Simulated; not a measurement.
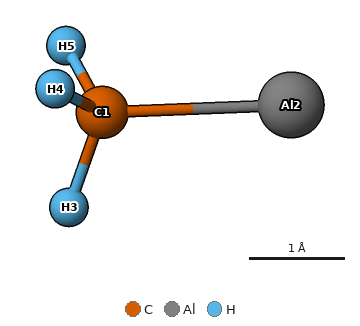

The structure (ball-and-stick view, seen at a tilt; atoms are numbered from 1 in the order of the input). Sticks mark near contacts.

**CH3Al: frequency calculation**

CH3Al, SMILES C[Al], computed with MP2/6-31G*, RHF.

The geometry was optimised with MP2/6-31G*. Figures and captions count atoms from 1; the log counts them from 0 in places.

## The program's output
```
Functional definition: HF
  name "HF"
  exchange = exact_x
  correlation = 0
these checks for a lower state are left out or cut short: cluster_reference
434 factors; integrals over basis functions are off by at most 4.5e-4 eV
mean field evaluation 1: about -7657.9129 eV, gradient 2.4e1 eV
mean field evaluation 2: about -7657.9141 eV, gradient 2.4e1 eV
mean field evaluation 4: about -7659.6066 eV, gradient 1.8e0 eV
mean field evaluation 8: about -7659.6282 eV, gradient 5.4e-4 eV
mean field -7659.62816766 eV, -281.4861432792 hartree, gradient 2.5e-6 eV, S^2 0.000000; 0 other end points of the search recorded, 0 dependent functions left out; unrestricted orbitals would lower it
6 core orbitals not correlated: weight in the atoms' cores, before any rotation towards them, 1.000 or more for the frozen orbitals, at most 0.000 for the correlated occupied ones
reference -7659.62816766 eV, -281.4861432792 hartree; 5, 5 occupied and 29, 29 virtual orbitals, 434 factors
second order -4.78702745 eV of doubles, -0.00000000 eV of singles
the calculation of the forces begins
these checks for a lower state are left out or cut short: starts, cluster_reference, orbital_swaps, neighbouring_geometries, increment
434 factors; integrals over basis functions are off by at most 4.5e-4 eV
mean field evaluation 16: about -7659.6272 eV, gradient 1.1e-1 eV
mean field -7659.62727489 eV, -281.4861104705 hartree, gradient 9.0e-7 eV, S^2 0.000000; 0 other end points of the search recorded, 0 dependent functions left out; unrestricted orbitals would lower it
[... from here on the field's lines of each further geometry are left out, up to the last ...]
6 core orbitals not correlated: weight in the atoms' cores, before any rotation towards them, 1.000 or more for the frozen orbitals, at most 0.000 for the correlated occupied ones
reference -7659.62851128 eV, -281.4861559070 hartree; 5, 5 occupied and 29, 29 virtual orbitals, 434 factors
second order -4.78662493 eV of doubles, -0.00000000 eV of singles
the calculation of the forces begins
these checks for a lower state are left out or cut short: starts, cluster_reference, orbital_swaps, neighbouring_geometries, increment
434 factors; integrals over basis functions are off by at most 4.5e-4 eV
mean field evaluation 160: about -7659.6277 eV, gradient 7.5e-2 eV
mean field -7659.62770357 eV, -281.4861262239 hartree, gradient 1.7e-6 eV, S^2 0.000000; 0 other end points of the search recorded, 0 dependent functions left out; unrestricted orbitals would lower it
6 core orbitals not correlated: weight in the atoms' cores, before any rotation towards them, 1.000 or more for the frozen orbitals, at most 0.000 for the correlated occupied ones
reference -7659.62770357 eV, -281.4861262239 hartree; 5, 5 occupied and 29, 29 virtual orbitals, 434 factors
second order -4.78743187 eV of doubles, -0.00000000 eV of singles
the calculation of the forces begins
Total energy: -7664.41519511 eV, -281.6620632932 hartree
Atom 0 at    -0.130779    -0.057314     0.053819 Å, force    -0.000644    -0.000272     0.000347 eV/Å
Atom 1 at     1.580245     0.692548    -0.650340 Å, force     0.000092     0.000040    -0.000039 eV/Å
Atom 2 at    -0.233593    -1.127924    -0.170391 Å, force     0.000130     0.000250    -0.000022 eV/Å
Atom 3 at    -0.207980     0.048523     1.144639 Å, force     0.000145     0.000031    -0.000304 eV/Å
Atom 4 at    -1.007893     0.444167    -0.377727 Å, force     0.000277    -0.000050     0.000018 eV/Å
Dipole moment:    -0.164965    -0.072296     0.067890 e Å
Vibrations: 500.49 500.50 591.24 1295.75 1499.15 1499.17 3055.60 3149.56 3149.59 cm⁻¹, zero-point energy 0.944825 eV
Checks for a lower state left out: cluster_reference
```

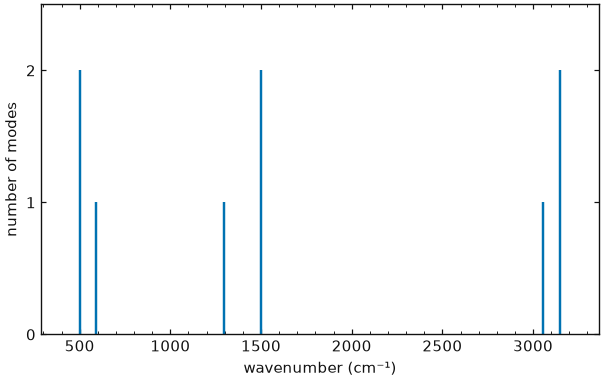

Harmonic vibrational wavenumbers from the force constants; neighbouring modes closer than 12 cm⁻¹ are counted in one stick. 9 modes from 500 to 3150 cm⁻¹, none imaginary.

This output came from the following input.

## Input file
```yaml
basis:
  gaussian:
    orbitals: "6-31G*"
crystal:
  periodic: [false, false, false]
  atoms:
    - {symbol: C, position_ang: [-0.130779, -0.057314, 0.053819]}
    - {symbol: Al, position_ang: [1.580245, 0.692548, -0.650340]}
    - {symbol: H, position_ang: [-0.233593, -1.127924, -0.170391]}
    - {symbol: H, position_ang: [-0.207980, 0.048523, 1.144639]}
    - {symbol: H, position_ang: [-1.007893, 0.444167, -0.377727]}
total_charge: 0
correlation:
  method: mp2
phonons:
  temperatures:
    t_min: 298.15
    t_max: 298.15
    t_step: 1
```

Command:
```bash
dft run in.yaml --threads 1 --pin off --max-ram 3480MiB --events-out events.jsonl --progress --plain --runs-dir runs
```

## Summary

| quantity | value |
| --- | --- |
| outcome | converged |
| total energy | −281.662063 hartree |
| SCF energy | −281.486143 hartree |
| MP2 energy | −281.662063 hartree |
| correlation energy | −0.175920 hartree |
| basis functions | 40 |
| largest force | 0.001 eV/Å |
| SCF solution under orbital rotations | stable within restricted orbitals |
| zero-point energy | 0.034722 hartree |
| wavenumbers, lowest and highest | 500 and 3150 cm⁻¹ |
| hardware | 1 thread of Arm Neoverse V2, 128 GiB of memory available, shared host |
| wall time | 6.6 s |
| peak memory | 0.083 GiB |
